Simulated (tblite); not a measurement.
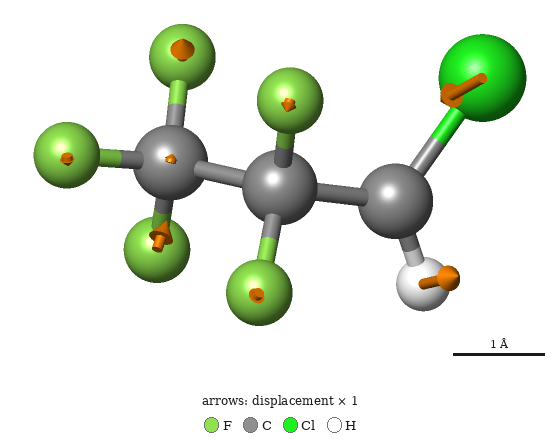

A relaxation of C3HClF5 (multiplicity 2). The starting structure is drawn; orange arrows show the displacements, at their true length. The two geometries are superimposed by the best rigid fit.

A ball-and-stick model, seen from a free direction.

Level of theory: GFN2-xTB geometry optimisation, gas phase in tblite 0.8.0. 

> Describe the change and its energy.

The atom that moves furthest after the best rigid fit is the Cl atom (0.91 Å). By element the largest moves are Cl 0.91 Å, H 0.86 Å, F 0.39 Å, C 0.10 Å. Some distances before and after: C–Cl 1.709 → 1.670 Å, C–C 1.532 → 1.561 Å, C–F 1.378 → 1.353 Å, C–F 1.355 → 1.332 Å. Among the angles between lasting bonds that change: C–C–H 123.5° → 118.7°, C–C–F 110.7° → 106.1°, Cl–C–H 115.2° → 119.8°. Groups turn about C–C by about 50°. The energy falls by 2.67 kcal/mol in 97 geometry steps. The run took 0.56 s on 1 thread of Arm Neoverse V1 (shared host).
